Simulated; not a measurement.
## BaO (model cell, started as zinc blende): phonon inputs changed

Wanted: the effect of changed and faulty phonon settings on BaO (model cell, started as zinc blende).

Calculated with an electronic-structure code; DFT PBEsol, scalar-relativistic, plane waves, PAW.

The structure was built from a prototype and need not be the compound's stable phase.

## (1) The structure

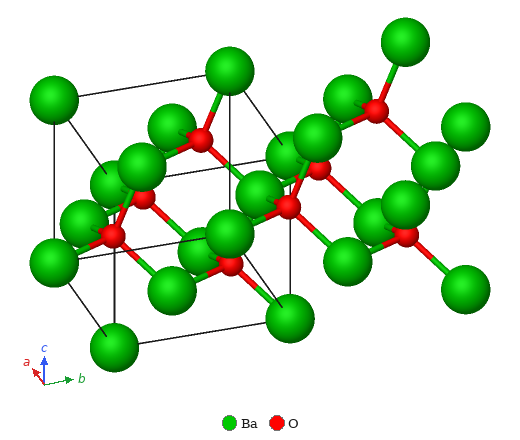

Start, viewed from a free direction; barium green, oxygen red. 1×2×1 cells are drawn. This picture shows the conventional cell, with its axes. Bonds to atoms that aren't drawn are left out. Some periodic images of atoms are drawn too.

## (2) Modes at Γ

The cell comes from relaxations at this level that are not shown. The zone centre comes first: it holds the modes that light can see, as far as symmetry allows. The response to a homogeneous field gives the Born charges and the dielectric tensor, and its change with displacement the Raman tensors.

Input file input.yaml:

```yaml
crystal:
  lattice:
    - [0.0, 2.9307428702, 2.9307428702]
    - [2.9307428702, 0.0, 2.9307428702]
    - [2.9307428702, 2.9307428702, 0.0]
  atoms:
    - { symbol: Ba, position: [0.0, 0.0, 0.0] }
    - { symbol: O, position: [0.25, 0.25, 0.25] }
kpoints:
  mp_grid: { grid: [8, 8, 8] }
hamiltonian:
  xc: pbesol
scf:
  occupations: { method: fixed }
output:
  eigenvalues: true
phonons:
  method: dfpt
  dielectric: true
  rigid_motions: translations
  raman: true
```

The run is started by

```
$ dft run input.yaml --threads 4 --pin off --max-ram 7168MiB --backend cpu --events-out ev --progress --plain --runs-dir out
```

Numbers of over 12 decimals in the logs are rounded to 6 here.

Output:

```text
Engine: dft, x86_64-unknown-linux-gnu
Pseudopotentials: kind: paw
Pseudopotential: Ba, paw, valence charge 10, recommended cutoff 420 eV (normal), Ba.paw
Pseudopotential: O, paw, valence charge 6, recommended cutoff 420 eV (normal), O.paw
Functional definition: PBEsol
  exchange = pbesol_x
  correlation = pbesol_c
Crystal: 2 atoms, lattice volume = 50.346 Å³
Basis set: ecut = 420 eV, 941 PW (Γ), exchange–correlation on 60×60×60 points (8 copies of the dense FFT grid, shifted against one another)
Bands: 12, of which v1, the nominal top of the filled ones, is band 8 counted from 1 (7 counted from 0)
Symmetry: 24 space group operations
k-points: 95 of 512 (irreducible under 4 space group operations, time reversal used)
Non-local potential: Ba, projectors of the file, l = 0: 3, l = 1: 2, l = 2: 2, l = 3: 2
Non-local potential: O, projectors of the file, l = 0: 2, l = 1: 2, l = 2: 1
PAW form: soft (Blöchl's): semilocal exchange-correlation on the pseudo side does not see the compensation charge
PAW frozen core: Ba, regenerated for the run's functional, and the local potential with it (the file was generated under x = pbe(κ = 0.804, μ = 0.219515), c = pbe(β = 0.066725))
PAW frozen core: O, regenerated for the run's functional, and the local potential with it (the file was generated under x = pbe(κ = 0.804, μ = 0.219515), c = pbe(β = 0.066725))
PAW one-centre angular grid: Ba, 194 points (default); XC on 64 Gauss nodes
PAW one-centre angular grid: O, 110 points (default); XC on 64 Gauss nodes
Initial density: superposition of atomic densities (neutral atoms: chi_scale 0, normalization atom), corrected by the library's trained network
Initial wavefunctions: pseudopotential atomic-orbital guess
Functional: x = pbesol(κ = 0.804, μ = 0.123457), c = pbesol(β = 0.046)
SCF iter   1: F=—  HF=-6425.962169 eV  |F-HF|=—  |Δ(HF+E_count)|=         —  Δρ=9.17e-3  dr2=3.72e-2  ethr=1.77e-3  ⟨swp⟩=4.1  Hψ=6832  notcnv=0  defer=158
preconditioner: auto → none  [insulator: Δε(μ)=2.129 eV  Ē_g=12.814 eV  n_scr=14 (ndim 8)  ℏωp=19.6 eV  f_vac=0.080  ε∞_Penn≈3.3]
SCF iter   2: F=—  HF=-6425.964997 eV  |F-HF|=—  |Δ(HF+E_count)|=   2.83e-3  Δρ=9.21e-3  dr2=4.23e-2  ethr=2.32e-4  ⟨swp⟩=2.6  Hψ=2827  notcnv=0  defer=179
SCF iter   3: F=—  HF=-6425.956153 eV  |F-HF|=—  |Δ(HF+E_count)|=   8.84e-3  Δρ=7.34e-4  dr2=2.47e-4  ethr=2.32e-4  ⟨swp⟩=2.4  Hψ=1662  notcnv=0  defer=169
SCF iter   4: F=—  HF=-6425.956968 eV  |F-HF|=—  |Δ(HF+E_count)|=   8.15e-4  Δρ=5.23e-4  dr2=1.33e-4  ethr=1.55e-6  ⟨swp⟩=3.0  Hψ=2175  notcnv=0  defer=183
SCF iter   5: F=—  HF=-6425.956956 eV  |F-HF|=—  |Δ(HF+E_count)|=   1.26e-5  Δρ=1.80e-5  dr2=2.21e-7  ethr=8.30e-7  ⟨swp⟩=2.0  Hψ=1586  notcnv=0  defer=150
SCF iter   6: F=—  HF=-6425.956957 eV  |F-HF|=—  |Δ(HF+E_count)|=   1.76e-6  Δρ=1.53e-5  dr2=1.22e-7  ethr=1.38e-9  ⟨swp⟩=2.0  Hψ=1869  notcnv=0  defer=85
SCF iter   7: F=—  HF=-6425.956957 eV  |F-HF|=—  |Δ(HF+E_count)|=   1.18e-8  Δρ=5.76e-7  dr2=1.66e-10  ethr=7.62e-10  ⟨swp⟩=2.0  Hψ=1425  notcnv=0  defer=85
SCF iter   8: F=-6425.956957 eV  HF=-6425.956957 eV  |F-HF|=9.09e-13  |Δ(HF+E_count)|=  1.86e-10  Δρ=2.69e-7  dr2=2.41e-11  ethr=1.00e-12  ⟨swp⟩=10.6  Hψ=9581  notcnv=0
SCF 1 converged in 8 iterations: F = -6425.956957 eV  dr2 = 2.41e-11
  greatest PAW one-centre occupation: 0.955 electrons in one spin orbital (limit 2), on the Ba atom at site 0 (counted from 0), in its partial waves of l = 0
DFPT response loops at Γ: preconditioner auto → none (the input reference at scf.mixing.eps_inf says where Resta's filter doesn't serve); β = 0.50; Broyden in place of MSR1
── the response to a field inside a basis, on 8×8×8 k-points: an SCF that follows is theirs, and a resumed run solves both again ──
Bands: 9, of which v1, the nominal top of the filled ones, is band 8 counted from 1 (7 counted from 0)
k-points: 60 of 512 (irreducible under 6 space group operations, time reversal used)
Initial density: handed on by an earlier stage of this run
Initial wavefunctions: pseudopotential atomic-orbital guess (no wavefunctions were taken with the density)
Eigensolver: Dense (60 Hₖ)
SCF iter   1: F=—  HF=-6425.958701 eV  |F-HF|=—  |Δ(HF+E_count)|=         —  Δρ=3.59e-4  dr2=1.12e-5  ethr=1.00e-1
preconditioner: auto → none  [insulator: Δε(μ)=2.421 eV  Ē_g=10.990 eV  n_scr=14 (ndim 8)  ℏωp=19.6 eV  f_vac=0.064  ε∞_Penn≈4.2]
SCF iter   2: F=—  HF=-6425.958704 eV  |F-HF|=—  |Δ(HF+E_count)|=   3.40e-6  Δρ=1.86e-4  dr2=1.07e-5  ethr=6.99e-8
SCF iter   3: F=—  HF=-6425.958705 eV  |F-HF|=—  |Δ(HF+E_count)|=   3.46e-7  Δρ=1.40e-4  dr2=4.86e-6  ethr=6.72e-8
SCF iter   4: F=—  HF=-6425.958704 eV  |F-HF|=—  |Δ(HF+E_count)|=   4.13e-7  Δρ=1.21e-5  dr2=2.64e-8  ethr=3.03e-8
SCF iter   5: F=—  HF=-6425.958704 eV  |F-HF|=—  |Δ(HF+E_count)|=   1.04e-8  Δρ=7.17e-7  dr2=1.24e-10  ethr=1.65e-10
SCF iter   6: F=-6425.958704 eV  HF=-6425.958704 eV  |F-HF|=3.64e-12  |Δ(HF+E_count)|=  5.46e-11  Δρ=1.12e-7  dr2=3.24e-12  ethr=1.00e-12
SCF 1 converged in 6 iterations: F = -6425.958704 eV  dr2 = 3.24e-12
DFPT response loops at Γ: mixed as the last ones told, above
DFPT response loops at Γ: mixed as the last ones told, above
DFPT response loops at Γ: mixed as the last ones told, above
SCF converged after 8 iterations
Free energy (F): -6425.956957 eV
Harris-Foulkes:  -6425.956957 eV  (|F-HF|=9.09e-13)
Internal energy: -6425.956957 eV  (E = F + TS)
E sigma→0 (E₀):  -6425.956957 eV
Fermi energy:    6.237318 eV
--- Per-component energies (eV) ---
  E_band       = -46.538391
  E_kinetic    = 345.093102
  E_local      = -725.362755  (includes V_loc(G=0)·N_el)
  E_nonlocal   = 107.056073
  E_hartree    = 265.085162
  E_xc         = -241.369559
  E_vxc        = -231.269505  (∫ρ·V_xc dr)
  E_paw        = -5292.530627  (= ΣΔE_a)
  E_vpaw       = -72.227972  (= ΣTr[D̂ρ^β])
  E_aug_tail   = 0.002411  (compensation charges beyond the density's cutoff)
  E_ewald      = -884.117485
  E_core_change = 0.186721  (= ΣΔE_core)
  E_smearing   = -0.000000  (= −TS)
  E_closure    = 0.000000  (closes the sum)
  Σ components = -6425.956957   (vs F -6425.956957, Δ=0.00e0)
--- Band table (eV; the first three rows and the last of 95) ---
  k-point 0: bands = [... 4 lower, -3.7736, 4.9423, 4.9423, 4.9423, 8.5046, 13.2391, 13.2391, 13.8564]
  k-point 1: bands = [... 4 lower, -3.7805, 4.9681, 5.0172, 5.0172, 8.9721, 12.7732, 12.7732, 13.5412]
  k-point 2: bands = [... 4 lower, -3.8149, 5.1858, 5.1858, 5.1979, 9.8967, 12.4569, 12.4569, 13.0876]
  k-point 94: bands = [... 4 lower, -3.1441, 5.3740, 5.6626, 6.1217, 10.4464, 10.7034, 13.4949, 14.4424]
--- Phonons (Γ-DFPT): 2 representative perturbations + reference, on 95 of 512 k-points (Σ response iterations 7) ---
  k mesh reduced under 4 symmetry operations, with k and −k counted as one. Each operation leaves every solved perturbation unchanged. A smaller set is not considered because the run solves the response to a homogeneous field
  ASR residual: 4.116e-4 → 0.000e0 eV/Å²; symmetrization residual: 1.445e-7 eV/Å²
  ASR residual per site (eV/Å²): 8.37e-5 4.12e-4
  Γ frequencies (cm⁻¹): 0.00 0.00 0.00 269.10 269.10 269.10
  ε∞ (high-frequency dielectric tensor):
        3.881898     0.000000    -0.000000
       -0.000000     3.881898    -0.000000
       -0.000000    -0.000000     3.881898
  ε⁰ (static dielectric tensor: ions relaxed, cell fixed):
        9.500527     0.000000    -0.000000
        0.000000     9.500527    -0.000000
       -0.000000    -0.000000     9.500527
  ε⁰ − ε∞ (ionic part):
        5.618629     0.000000    -0.000000
        0.000000     5.618629    -0.000000
       -0.000000    -0.000000     5.618629
  softest optical mode at Γ: 269.10 cm⁻¹; the repairs (sum rule, projections) moved no ω² at Γ by more than (2.65 cm⁻¹)²
  Born effective charges Z* (e; rows j = field, columns β = displacement):
    site 0:
         2.44239   -0.00000   -0.00000
         0.00000    2.44239    0.00000
         0.00000    0.00000    2.44239
    site 1:
        -2.44239    0.00000    0.00000
        -0.00000   -2.44239   -0.00000
        -0.00000    0.00000   -2.44239
  Z* charge neutrality: 6.017e-6 e pre-enforcement
  k-mesh period / interband length: 33.2 Å / 1.28 Å = 25.88 at k = (0.0000, 0.0000, 0.0000), direct gap 3.562 eV — 14 or more, which is no proof of convergence
  Raman tensors (in the event stream and the table raman_tensors.tsv): an entry may err by 8.7e-3 Å², one of the second-order susceptibility by 8.7e-2 pm/V (basis, points and sum rule); their sum over the sites missed zero by 1.073e-4 Å² ahead of its enforcement
  optical modes at Γ without the LO–TO term, one row a degenerate level:
      ω (cm⁻¹)  modes    IR ((D/Å)²/amu)  static Raman (Å⁴/amu)  depolarisation
        269.10      3            28.8124               148.7792           0.750
  optical modes at Γ + LO–TO along q̂ = [1.0000, 0.0000, 0.0000]:
      ω (cm⁻¹)  modes    IR ((D/Å)²/amu)  static Raman (Å⁴/amu)  depolarisation
        269.10      2            19.2083                99.1861           0.750
        420.98      1             9.6041                32.6082           0.750
  optical modes at Γ + LO–TO along q̂ = [0.0000, 1.0000, 0.0000]:
      ω (cm⁻¹)  modes    IR ((D/Å)²/amu)  static Raman (Å⁴/amu)  depolarisation
        269.10      2            19.2083                99.1861           0.750
        420.98      1             9.6041                32.6082           0.750
  optical modes at Γ + LO–TO along q̂ = [0.0000, 0.0000, 1.0000]:
      ω (cm⁻¹)  modes    IR ((D/Å)²/amu)  static Raman (Å⁴/amu)  depolarisation
        269.10      2            19.2083                99.1861           0.750
        420.98      1             9.6041                32.6082           0.750
```

Elapsed: 31 s, on 4 threads of AMD EPYC 9R14 (Zen 4), shared host; peak memory 0.73 GiB; 1.9 min of CPU time.

This step gave:

```
gap on the k-mesh                                       : 2.267 eV
volume per atom                                         : 25.17 Å³
sum-rule residual before enforcement                    : 4.12e-4 eV/Å²
miss of the charge sum rule                             : 6.02e-6 e
point group                                             : -43m
highest optical mode at the zone centre (no LO-TO term) : 269.1 cm⁻¹
lowest optical zone-centre mode                         : 269.1 cm⁻¹
mean high-frequency dielectric constant                 : 3.882
largest Born charge (third of the trace)                : 2.442 e
mean static dielectric constant                         : 9.501
top of the zone-centre spectrum with the field          : 421.0 cm⁻¹
```

Without the LO-TO term. Patterns of degenerate modes are one choice out of their space. Modes at Γ, with each element's share of the kinetic energy:

```csv
mode,frequency (cm⁻¹),symmetry,Ba %,O %
1,0.0,acoustic,90,10
2,0.0,acoustic,90,10
3,0.0,acoustic,90,10
4,269.1,T2,10,90
5,269.1,T2,10,90
6,269.1,T2,10,90
```

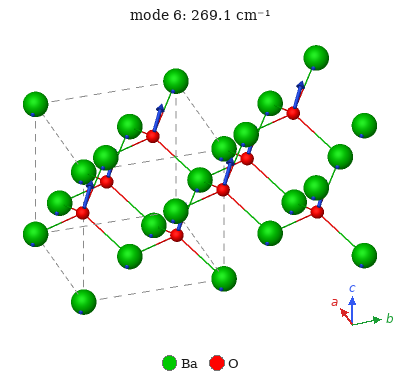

Displacement patterns of mode 6 at Γ; arrows are exaggerated. Bonds to atoms that aren't drawn are left out. 1×2×1 conventional cells are drawn. Some periodic images of atoms are drawn too.

Before it was imposed, the acoustic sum rule was missed by 4.1e-4 eV/Å² and the charge sum rule by 6.0e-6 e. Small misses are needed for a sound result but don't prove that mesh and cutoff are converged. The lowest optical mode is real, 269 cm⁻¹.

## (3) Response at finite wavevector

Stability and thermal properties need the whole zone. Linear response on a 4×4×4 q mesh gives force constants as far as a supercell of that size would, and the tensors from the zone-centre run are typed in so that the long-range dipole term is interpolated apart.

input.yaml, the sections that differ from step 2:

```yaml
phonons:
  method: dfpt
  qmesh: [4, 4, 4]
  temperatures: { t_max: 1000, t_step: 50 }
  qpath:
    path:
      - [[0.0, 0.0, 0.0], [-0.5, -0.5, 0.0], [-0.375, -0.375, 0.25]]
      - [[-0.375, 0.0, 0.375], [0.0, 0.0, 0.0], [0.0, 0.0, 0.5], [-0.5, -0.25, 0.25], [-0.5, -0.5, 0.0]]
    npoints: 10
  non_analytic_term:
    high_frequency_dielectric_tensor: [[3.8819, 0.0, 0.0], [0.0, 3.8819, 0.0], [0.0, 0.0, 3.8819]]
    born_effective_charges:
      - { species: Ba, tensor: [[2.4424, 0.0, 0.0], [0.0, 2.4424, 0.0], [0.0, 0.0, 2.4424]] }
      - { species: O, tensor: [[-2.4424, 0.0, 0.0], [0.0, -2.4424, 0.0], [0.0, 0.0, -2.4424]] }
    source: "zone-centre run at this cell"
# crystal, kpoints, hamiltonian, scf, output: as in step 2
```

Output:

```text
Warning: phonons: the dynamical matrix that this run interpolates holds no multipole term above the dipole-dipole one, and a site of this crystal is no centre of inversion, so its interpolated transverse optical and acoustic branches and sound speeds can stay off near Gamma, and the density of states and the thermodynamics with them. What a run solves at a wave vector of phonons.qpoints, Gamma apart, where the deck admits one, is free of this, and under fd what a larger phonons.supercell samples
[...]
Crystal: 2 atoms, lattice volume = 50.346 Å³
Basis set: ecut = 420 eV, 941 PW (Γ), exchange–correlation on 60×60×60 points (8 copies of the dense FFT grid, shifted against one another)
Bands: 12, of which v1, the nominal top of the filled ones, is band 8 counted from 1 (7 counted from 0)
Symmetry: 24 space group operations
k-points: 29 of 512 (time reversal used)
[...]
SCF iter   1: F=—  HF=-6425.962163 eV  |F-HF|=—  |Δ(HF+E_count)|=         —  Δρ=9.12e-3  dr2=3.68e-2  ethr=1.77e-3  ⟨swp⟩=4.2  Hψ=2089  notcnv=0  defer=47
[...]
SCF iter   9: F=-6425.956957 eV  HF=-6425.956957 eV  |F-HF|=7.28e-12  |Δ(HF+E_count)|=  3.64e-11  Δρ=8.57e-8  dr2=5.28e-12  ethr=1.00e-12  ⟨swp⟩=9.8  Hψ=2760  notcnv=0
SCF 1 converged in 9 iterations: F = -6425.956957 eV  dr2 = 5.28e-12
[...]
NSCF: frozen V_eff on 29 k-points
[...]
DFPT response loops at q = (0, 0, 0) (fractional): preconditioner auto → none (the input reference at scf.mixing.eps_inf says where Resta's filter doesn't serve); β = 0.50; Broyden in place of MSR1
[...]
SCF converged after 9 iterations
Free energy (F): -6425.956957 eV
[...]
Internal energy: -6425.956957 eV  (E = F + TS)
E sigma→0 (E₀):  -6425.956957 eV
Fermi energy:    6.237321 eV
[...]
--- Band table (eV; the first three rows and the last of 29) ---
  k-point 0: bands = [... 4 lower, -3.7736, 4.9423, 4.9423, 4.9423, 8.5046, 13.2391, 13.2391, 13.8564]
  k-point 1: bands = [... 4 lower, -3.7805, 4.9681, 5.0172, 5.0172, 8.9721, 12.7732, 12.7732, 13.5412]
  k-point 2: bands = [... 4 lower, -3.8149, 5.1858, 5.1858, 5.1979, 9.8967, 12.4569, 12.4569, 13.0876]
  k-point 28: bands = [... 4 lower, -3.1441, 5.3740, 5.6626, 6.1217, 10.4464, 10.7034, 13.4949, 14.4424]
--- Phonons (Γ-DFPT): 2 representative perturbations + reference (Σ response iterations 7) ---
  ASR residual: 9.078e-5 → 0.000e0 eV/Å²; symmetrization residual: 3.028e-7 eV/Å²
  ASR residual per site (eV/Å²): 9.22e-7 9.08e-5
  Γ frequencies (cm⁻¹): 0.00 0.00 0.00 269.10 269.10 269.10
--- Phonons (arbitrary-q DFPT): 8 irreducible q on the 4×4×4 mesh ---
  q = [0.0000, 0.0000, 0.0000] (star 1, of the zone-centre solve; hermiticity 1.59e-7, symmetrization 4.91e-14): -0.00 -0.00 0.00 269.10 269.10 269.10
  q = [0.0000, 0.0000, 0.2500] (star 8, 2 solved perturbations on 288 of 512 k-point pairs; hermiticity 4.24e-8, symmetrization 9.09e-14): 29.72 29.72 94.69 261.53 261.53 403.53
[...]
q = [0.0000, 0.2500, 0.2500] (star 6, 4 solved perturbations in 528 linear systems a pass and spin channel, the states on 164 of 512 k-point pairs; hermiticity 1.11e-7, symmetrization 4.63e-14): 49.96 49.96 94.60 252.53 252.53 410.66
[...]
sum rule: each row above includes the acoustic sum rule's correction from the zone centre's row sums; it moved no ω² by more than (1.24 cm⁻¹)²
  mesh force constants: q→R imaginary residual 1.07e-18; ASR residual 9.078e-5 → 0.000e0 eV/Å²; symmetrization residual 4.441e-15 eV/Å²
  interpolated dispersion: 63 rows × 6 modes
  density of states and harmonic sums: on the 20×20×20 q-mesh, interpolated from the force constants of a 4×4×4 supercell (with the dipole–dipole term of supplied tensors)
  largest difference from the sums on the solved wave vectors: F 1.26e-2 eV, S 1.66e-5 and C_V 3.98e-6 eV/K
  zero-point energy: 0.071122 eV/cell   skipped modes (ω ≤ 0): 3   left out of the sums: 6.25e-5 of the cell's modes: C_V's classical limit lies that fraction below 3 k_B per atom; for a crystal, a wire or a layer, F and S can be off by more, and a phonons.interpolated_qmesh denser along its periods is the remedy for the sampling
```

Run time: 53 s. Hardware: 4 threads; peak memory 1.1 GiB.

Numbers from this step:

- sum-rule residual before enforcement: 9.08e-5 eV/Å²
- lowest frequency on the path: 0 cm⁻¹
- highest frequency on the path or at a solved wavevector: 421 cm⁻¹
- lowest mode on the q mesh (acoustic modes at Γ apart): 29.72 cm⁻¹

Frequencies (cm⁻¹) solved at each irreducible wavevector; negative means imaginary. Frequencies by wavevector, by row:

```csv
q in reciprocal lattice units,star,mode 1,mode 2,mode 3,mode 4,mode 5,mode 6
0 0 0,1,0,0,0,269.1,269.1,269.1
0 0 0.25,8,29.7,29.7,94.7,261.5,261.5,403.5
0 0 -0.5,4,43.3,43.3,151.8,253.4,253.4,376.2
0 0.25 0.25,6,50,50,94.6,252.5,252.5,410.7
0 0.25 -0.5,24,62.4,90.7,136.3,242.5,255.2,381
0 0.25 -0.25,12,46.8,90.8,123.1,252.3,263.4,380.4
0 -0.5 -0.5,3,77.8,77.8,146.2,230.2,230.2,394.6
0.25 -0.5 -0.25,6,98.3,99.4,132.1,231.3,267.8,369.1
```

Symmetry leaves 8 wavevectors to solve. The lowest mode among them, the acoustic zeros apart, lies at q = (0, 0, 0.25) and is real, 29.7 cm⁻¹.

(Part 1 of 2 ends here.)

[Logs are printed without paths, hosts, clocks, repeated set-up lines and the standing remarks that a program may print on its own settings, such as how far it seeks lower states.]

[Hosts, paths, dates, database ids (printed as entryN), source tags and the programs' standing remarks are cut or masked in the printed files.]
